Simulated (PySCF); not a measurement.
```xyz
13

F    -1.8164    0.0344    1.9038
C    -1.6287    0.4013    0.5056
C    -0.8066   -0.5432   -0.2412
S    -1.4915   -1.5945   -1.3875
C     0.6458   -0.6763    0.1121
C     1.5221    0.4082   -0.4902
F     1.5020    0.4710   -1.8277
F     1.2293    1.6530   -0.0586
F     2.8406    0.2410   -0.1668
H    -1.1966    1.4081    0.5989
H    -2.6415    0.4496    0.1038
H     1.0290   -1.6266   -0.2670
H     0.8081   -0.6257    1.1971
```

Geometry: GFN2-xTB.

Theory: PySCF 2.14.0, density-fitted response routines, UKS B3LYP, pcH-1 on C F H S, non-relativistic, mean-field spin-orbit, GIAO.

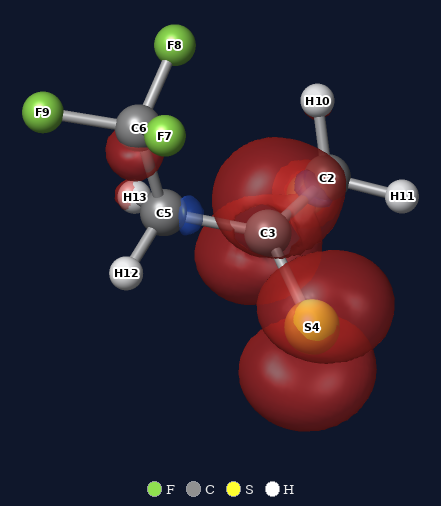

C$_{4}$H$_{4}$F$_{4}$S (SMILES FC[C]([S-])CC(F)(F)F) (charge −1, doublet). Isosurfaces of the spin density at +0.02 (red) and −0.02 e/Å³ (blue), seen at a tilt.

Which atoms carry the spin?

The unpaired spin (1 electron) lies mostly on S4 (about 0.4) and C3 (about 0.4), in electrons by Hirshfeld's partition.

Timing: the PySCF run behind this (13 atoms in its input) took 84 s on one thread of Arm Neoverse V2, with a peak memory of 0.97 GiB. The host was shared, so the time is rough.
